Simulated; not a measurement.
# A thicker film of BaO (110) from two thinner ones

In a field along its normal an insulating film takes a dipole p. Written as a length, p/(ε₀AE), it should grow by 1 − 1/ε for each ångström added.

Set-up. Plane waves with PAW datasets (the program's set soft_2), PBE; rocksalt films relaxed at a bulk in-plane lattice constant near the measured one, then held in weak fields of both signs with a dipole correction (A is the cell's area, E the outer field).

| run | distance between the outer atoms (Å) | p/(ε₀AE) (Å) |
| --- | --- | --- |
| 5 units | 7.749 | 8.675 |
| 8 units | 13.865 | 13.103 |
| 12 units | 21.771 | ? |

**Question.** What value belongs in the row marked “?”, and how far can the other rows tell?

Two rows fix a line: slope = (13.103 − 8.675) / (13.865 − 7.749) = 0.7240, intercept 3.0647. That slope means ε = 1/(1 − 0.7240) = 3.62. At 21.771 it gives 0.7240 × 21.771 + 3.0647 = 18.827 Å, beyond the rows fitted. Rounding of the rows alone allows about ±0.003 Å there; two rows can't show whether the line holds.

The run itself gives 19.136 Å: a miss of +0.309 Å, or 1.6 % of the value. The slope has not quite settled among the thinner films: the two thickest films give ε = 4.22.

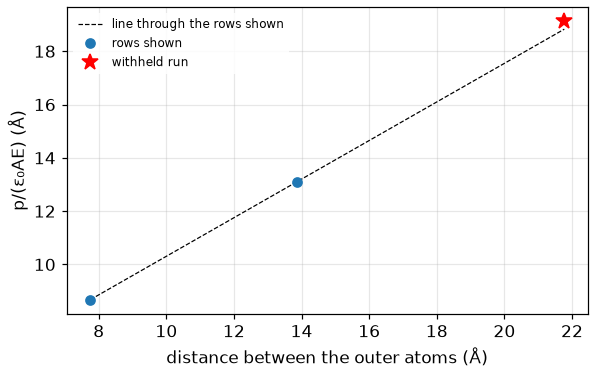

The fit and the withheld run.

Caveats: This is the electronic response alone. A unit is one step of the cut along the normal (a plane, a pair of planes or a cell), and the layers relax along it, away from their bulk spacing where the functional's lattice constant differs from the one held.

Measured cost of this study's runs, whether or not they are used above (BaO), all on 8 threads of Arm Neoverse V1, shared host:

| run | level | atoms | k-mesh | cutoff | runs | wall time |
| --- | --- | --- | --- | --- | --- | --- |
| relaxation of atoms | PBE | 10 | 8×6×1 | 420 eV | 3 | 47 to 60 s each |
| SCF | PBE | 10 | 8×6×1 | 420 eV | 3 | 12 to 16 s each |
| relaxation of atoms | PBE | 16 | 8×6×1 | 420 eV | 1 | 2.5 min |
| SCF | PBE | 16 | 8×6×1 | 420 eV | 3 | 29 to 37 s each |
| relaxation of atoms | PBE | 24 | 8×6×1 | 420 eV | 3 | 4.5 to 5.7 min each |
| SCF and DOS | PBE | 24 | 8×6×1 | 420 eV | 1 | 75 s |
| SCF | PBE | 24 | 8×6×1 | 420 eV | 2 | 81 to 82 s each |
| SCF and bands | PBE | 2 | 10×10×10 | 420 eV | 1 | 0.76 s |
| align-bands (post-processing) | PBE | 24 | – | – | 2 | 0.06 to 0.08 s each |
| SCF | HSE06 | 2 | 6×6×6 | 420 eV | 1 | 3.7 s |
